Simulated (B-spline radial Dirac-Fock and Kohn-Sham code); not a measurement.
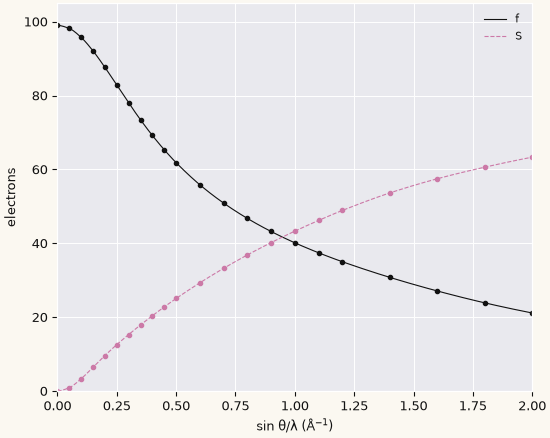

The X-ray form factor f and the incoherent scattering function S against sin θ/λ. The calculation used the spherical Dirac–Fock density (average of configuration), S by Waller and Hartree (a B-spline radial code).

> The nuclear charge is 102. What is the species?

No³⁺: f(0) = 99 electrons, so the charge is 102 − 99 = +3.
